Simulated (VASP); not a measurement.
# Pt under biaxial strain in the (001) plane

How do stress and energy of Pt follow biaxial strain in the (001) plane?

Program: VASP 6.6.1. Level of theory: r2SCAN; plane waves and PAW (Pt), in the first sound run; inputs show where later runs differ. Results are calculated unless marked as measured.

## (1) The starting structure

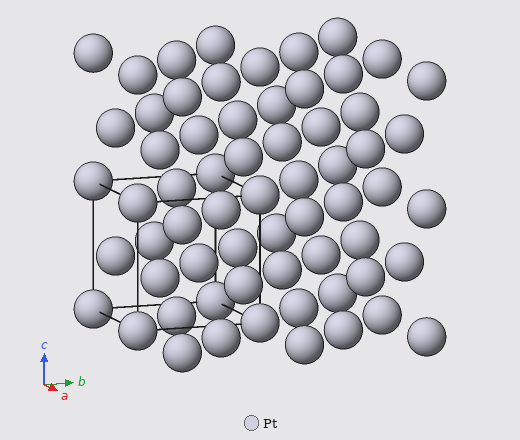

Start, viewed slightly off an axis; platinum light grey. 2×2×2 cells are drawn. This picture shows the conventional cell, with its axes. Some periodic images of atoms are drawn too.

Coordinates:

```
Pt
1.0
     0.00000    1.96000    1.96000
     1.96000    0.00000    1.96000
     1.96000    1.96000    0.00000
Pt
1
Direct
  0.00000 0.00000 0.00000
```

## (2) Relax the crystal, r2SCAN

The series starts from the cell that this level prefers, so that zero strain is near zero stress.

This step took 2 runs in a row; the last is shown.

Level: r2SCAN; plane waves and PAW (Pt).

File INCAR:

```
SYSTEM = Pt
PREC = Accurate
ENCUT = 450
EDIFF = 1E-07
NELM = 120
ISMEAR = 1
SIGMA = 0.15
LREAL = .FALSE.
ALGO = Normal
METAGGA = R2SCAN
LASPH = .TRUE.
NBANDS = 11
LORBIT = 11
LWAVE = .FALSE.
LCHARG = .FALSE.
KPAR = 8
IBRION = 2
NSW = 40
ISIF = 3
EDIFFG = -0.005
POTIM = 0.4
```

File POSCAR:

```
Pt
1.0
    0.0000000000      1.9718277347      1.9718277347
    1.9718277347      0.0000000000      1.9718277347
    1.9718277347      1.9718277347      0.0000000000
Pt
1
Direct
    0.0000000000      0.0000000000      0.0000000000
```

File KPOINTS:

```
Automatic mesh
0
Gamma
26 26 26
0 0 0
```

Potentials, in the order of the species: Pt (PBE family, release 64).

Launch:

```console
mpirun -np 8 vasp_std
```

Output:

```text
[banner, memory and clock lines left out]
running    8 mpi-ranks, on    1 nodes
[...]
|                                                                             |
|           W    W    AA    RRRRR   N    N  II  N    N   GGGG   !!!           |
|           W    W   A  A   R    R  NN   N  II  NN   N  G    G  !!!           |
|           W    W  A    A  R    R  N N  N  II  N N  N  G       !!!           |
|           W WW W  AAAAAA  RRRRR   N  N N  II  N  N N  G  GGG   !            |
|           WW  WW  A    A  R   R   N   NN  II  N   NN  G    G                |
|           W    W  A    A  R    R  N    N  II  N    N   GGGG   !!!           |
|                                                                             |
|     For optimal performance we recommend to set                             |
|       NCORE = 2 up to number-of-cores-per-socket                            |
|     NCORE specifies how many cores store one orbital (NPAR=cpu/NCORE).      |
|     This setting can greatly improve the performance of VASP for DFT.       |
[...]
|     You enforced a specific xc type in the INCAR file but a different       |
|     [... a line on the potential file left out ...]
|     I HOPE YOU KNOW WHAT YOU ARE DOING!                                     |
|                                                                             |

 LDA part: xc-table for (None), standard interpolation
 POSCAR, INCAR and KPOINTS ok, starting setup
[...]
entering main loop
       N       E                     dE             d eps       ncg     rms          rms(c)
DAV:   1    -0.120332661649E+02   -0.12033E+02   -0.50137E+03 11634   0.768E+02
DAV:   2    -0.542489888953E+02   -0.42216E+02   -0.40497E+02 12987   0.169E+02
DAV:   3    -0.547882365258E+02   -0.53925E+00   -0.53527E+00 13206   0.181E+01
DAV:   4    -0.547906269694E+02   -0.23904E-02   -0.23902E-02 13054   0.142E+00
[...]
DAV:  11    -0.515003905570E+02   -0.10105E-05   -0.56452E-07 14343   0.694E-03    0.195E-03
DAV:  12    -0.515003906633E+02   -0.10629E-06   -0.73273E-08  9959   0.253E-03    0.886E-04
DAV:  13    -0.515003905847E+02    0.78628E-07   -0.15014E-08  6404   0.103E-03
   1 F= -.51500391E+02 E0= -.51499682E+02  d E =-.515004E+02
[...]
reached required accuracy - stopping structural energy minimisation
```

Elapsed: 26 s, on 8 MPI ranks of Intel Xeon 6975P-C (Granite Rapids), shared host; peak memory 1.4 GiB.

The logs omit lines about the potential files and the build; timing stands in the text.

Parts of OUTCAR (step 2):

```text
  Total       -0.0039113     -0.0039113     -0.0039113      0.0000000     -0.0000000      0.0000000
  in kB       -0.4086957     -0.4086957     -0.4086957      0.0000000     -0.0000000      0.0000000
  external PRESSURE =      -0.4086957 kB  Pullay stress =       0.0000000 kB

 POSITION                                       TOTAL-FORCE (eV/Angst)
 -----------------------------------------------------------------------------------
      0.00000      0.00000      0.00000        -0.000000     -0.000000     -0.000000
 -----------------------------------------------------------------------------------
    total drift:                                0.000000      0.000000      0.000000

  FREE ENERGIE OF THE ION-ELECTRON SYSTEM (eV)
  ---------------------------------------------------
  free  energy   TOTEN  =       -51.5003905847 eV

  energy  without entropy=      -51.4982633546  energy(sigma->0) =      -51.49968151

 reached required accuracy - stopping structural energy minimisation

[... 3 further parts left out ...]
[key lines of the parts left out:]
E-fermi :  10.6882
```

Numbers from this step:

- energy(sigma→0) of the program: -51.4997 eV
- stress, compression positive: xx, yy, zz -0.04, -0.04, -0.04 GPa
- volume: 15.333 Å³
- ionic steps: 1

## (3) Strain along the normal, r2SCAN

One member in full: the plane is strained by -1.5 %, and the strain along the normal is moved by secant steps until the normal stress is under 0.012 GPa or five steps are spent; the atoms relax at each step.

This step took 3 runs, each at a new trial strain with the atoms of the one before; the last is shown.

Level: r2SCAN; plane waves and PAW (Pt).

INCAR, as its differences from that of step 2:

```diff
@@ -15,7 +15,7 @@
 LCHARG = .FALSE.
-KPAR = 8
-IBRION = 2
-NSW = 40
-ISIF = 3
-EDIFFG = -0.005
-POTIM = 0.4
+KPAR = 2
+IBRION = 1
+NSW = 25
+ISIF = 2
+EDIFFG = -0.004
+POTIM = 0.3
```

File POSCAR:

```
Pt
1.0
    0.0000000000      1.9422503190      2.0149778740
    1.9422503190      0.0000000000      2.0149778740
    1.9422503190      1.9422503190      0.0000000000
Pt
1
Direct
    0.0000000000      0.0000000000      0.0000000000
```

KPOINTS is that of step 2.

Launch:

```console
mpirun -np 2 vasp_std
```

Output:

```text
[banner, memory and clock lines left out]
running    2 mpi-ranks, on    1 nodes
[...]
[... a notice as in an earlier step ...]

 LDA part: xc-table for (None), standard interpolation
 POSCAR, INCAR and KPOINTS ok, starting setup
[...]
entering main loop
       N       E                     dE             d eps       ncg     rms          rms(c)
DAV:   1    -0.115989018429E+02   -0.11599E+02   -0.50320E+03 30188   0.769E+02
DAV:   2    -0.542208173051E+02   -0.42622E+02   -0.40929E+02 33557   0.170E+02
DAV:   3    -0.547637079499E+02   -0.54289E+00   -0.53925E+00 34378   0.182E+01
DAV:   4    -0.547661163353E+02   -0.24084E-02   -0.24082E-02 33879   0.143E+00
[...]
DAV:  10    -0.514952438566E+02   -0.23791E-04   -0.38094E-05 32716   0.572E-02    0.688E-03
DAV:  11    -0.514952448161E+02   -0.95943E-06   -0.76156E-07 37074   0.820E-03    0.202E-03
DAV:  12    -0.514952448746E+02   -0.58537E-07   -0.68230E-08 23679   0.246E-03
   1 F= -.51495245E+02 E0= -.51494679E+02  d E =-.514952E+02
 BRION: g(F)=  0.239E-62 g(S)=  0.000E+00
 reached required accuracy - stopping structural energy minimisation
```

Elapsed: 2.3 min, on 2 MPI ranks; peak memory 0.54 GiB; 4.5 min of CPU time.

OUTCAR, selected parts (step 3):

```text
  Total        0.3617804      0.3617804     -0.0005629      0.0000000      0.0000000     -0.0000000
  in kB       38.1280827     38.1280827     -0.0593247      0.0000000      0.0000000     -0.0000000
  external PRESSURE =      25.3989469 kB  Pullay stress =       0.0000000 kB

 POSITION                                       TOTAL-FORCE (eV/Angst)
 -----------------------------------------------------------------------------------
      0.00000      0.00000      0.00000         0.000000     -0.000000      0.000000
 -----------------------------------------------------------------------------------
    total drift:                                0.000000     -0.000000     -0.000000

  FREE ENERGIE OF THE ION-ELECTRON SYSTEM (eV)
  ---------------------------------------------------
  free  energy   TOTEN  =       -51.4952448746 eV

  energy  without entropy=      -51.4935473403  energy(sigma->0) =      -51.49467903

[... 1 part as in an earlier step ...]

[... 3 further parts left out ...]
[key lines of the parts left out:]
E-fermi :  10.8473
```

Numbers from this step:

- energy(sigma→0) of the program: -51.4947 eV
- stress, compression positive: xx, yy, zz 3.81, 3.81, -0.01 GPa
- ionic steps: 1

## (4) The table

The other members went through these steps as far as the tables show, with the same cutoff and, step by step, the same mesh; 27 runs are not shown. The session took 2.3 core hours (wall time by ranks) on a shared machine.

```
in-plane strain (%)  strain along the normal (%)  in-plane stress, tension positive (GPa)  energy above the unstrained row (meV/atom)
             -2.000                        2.916                                   -5.357                                       9.311
             -1.500                        2.188                                   -3.813                                       5.003
             -1.000                        1.462                                   -2.394                                       2.123
             -0.500                        0.730                                   -1.120                                       0.497
                  0                       -0.012                                    0.011                                       0.000
              0.500                       -0.758                                    0.995                                       0.486
              1.000                       -1.512                                        ?                                           ?
              1.500                       -2.273                                    2.567                                       3.848
              2.000                       -3.046                                    3.150                                       6.504
```

## (5) A fit to the known rows

A least-squares parabola through the 8 rows shown, with e the strain in %: stress = − 0.2784 e² + 2.126 e + 0.007757 (GPa), r.m.s. residual 0.0041 GPa.

For the withheld row, e = 1, the fit gives 1.855 GPa.

## (6) The withheld row

The calculation gives 1.846 GPa, so the prediction is 0.009 GPa too high, more than twice the residual of the fit.

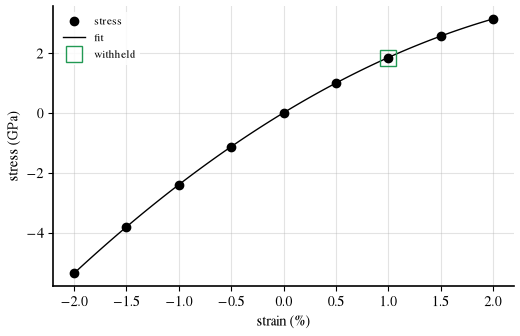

The rows, the fit and the withheld row.

Slopes at zero strain, from cubics through all rows: strain ratio -1.485, stress over strain 212 GPa.

## (7) Summary of results

```yaml
error_of_the_predicted_stress: 0.009 GPa
ratio_of_normal_to_in_plane_strain: -1.485
biaxial_modulus: 212 GPa
```

In words: As a check, the curvature of the energy gives 204 GPa for the same modulus (energy per volume = M × strain²), 4 % from the slope of the stress. These are static values: temperature and zero-point motion are left out. In a metal the slopes also depend on mesh and smearing, which were held through the series.

[Lines on the potential files, build, host, timing and source positions are cut from VASP's logs without a mark.]

[Logs are printed without paths, hosts, clocks, repeated set-up lines and the standing remarks that a program may print on its own settings, such as how far it seeks lower states.]

[Hosts, paths, dates, database ids (printed as entryN), source tags and the programs' standing remarks are cut or masked in the printed files.]

[In band tables of VASP the shares of atoms and orbitals are scaled to a sum of 1 inside the atoms' spheres.]
